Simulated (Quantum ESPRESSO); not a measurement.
# Infrared spectrum of LiLaO₂ from first principles

LiLaO₂ (space group P4̄m2, No. 115), with a = 3.986 Å and c = 3.518 Å. Zone-centre modes computed with PBE in Quantum ESPRESSO, at the computed lattice constants. Each line is drawn with a width of 12 cm⁻¹, chosen for the plot; the lines are those of transverse modes, and the longitudinal ones of polar modes lie higher.

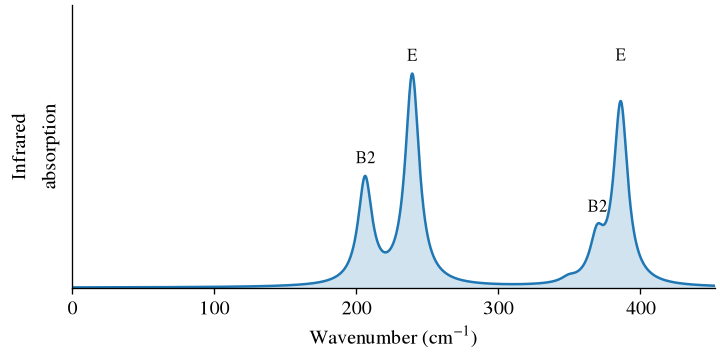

Of the 12 modes at the zone centre three are acoustic. The other 9 lie at six frequencies. In the infrared spectrum the E mode at 239.4 cm⁻¹ is the strongest.

This is a hypothetical crystal: its structure was drawn up for calculations, not measured.

Wall times in the study that this comes from, which may hold more runs than are used here (PBE, LiLaO2, 4 atoms, k-mesh 6×6×6, cutoff 45 Ry), on shared hosts:

| program | run | hardware | wall time |
| --- | --- | --- | --- |
| Quantum ESPRESSO's pw.x | SCF | 4 MPI ranks of Intel Xeon Platinum 8559C (Emerald Rapids) | 13 s |
| Quantum ESPRESSO's ph.x | phonons by linear response | 4 MPI ranks of Intel Xeon Platinum 8559C (Emerald Rapids) | 3.8 min |
| Quantum ESPRESSO's dynmat.x | zone-centre modes, IR and Raman | 1 thread of Intel Xeon Platinum 8559C (Emerald Rapids) | 0.73 s |

Each time is that of one step. Some steps read the files of earlier runs, which need not all be listed here.

[This study's Quantum ESPRESSO runs used version 7.5.]
